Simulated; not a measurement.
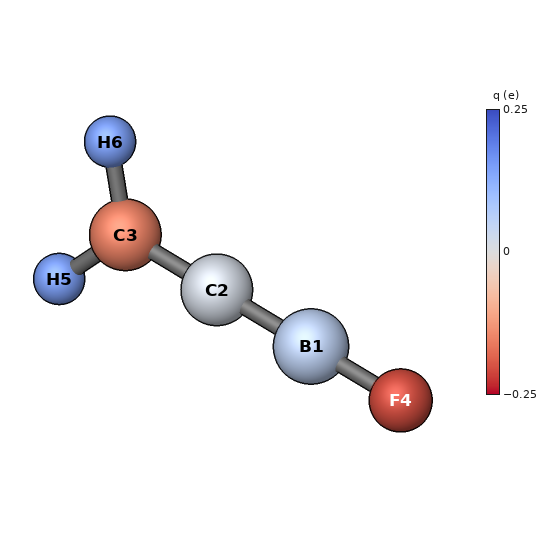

Atoms are coloured by their Mulliken charges. The computed structure is the end point of a PBE0-D4/def2-TZVP optimisation. No frequency run is at hand to confirm it as a minimum. Method: RKS PBE0-D4/def2-TZVP.

Give the Mulliken charges atom by atom.

```csv
atom,value (e)
B1,0.05
C2,0.02
C3,−0.15
F4,−0.20
H5,0.14
H6,0.14
```

Mulliken values depend strongly on the basis set and can even reverse the polarity of a bond.

The PBE0-D4/def2-TZVP run behind this (6 atoms in its input) took 27 s of wall time on 2 threads of Intel Xeon Platinum 8259CL. The host was shared, so the time is rough. The program was a development build.
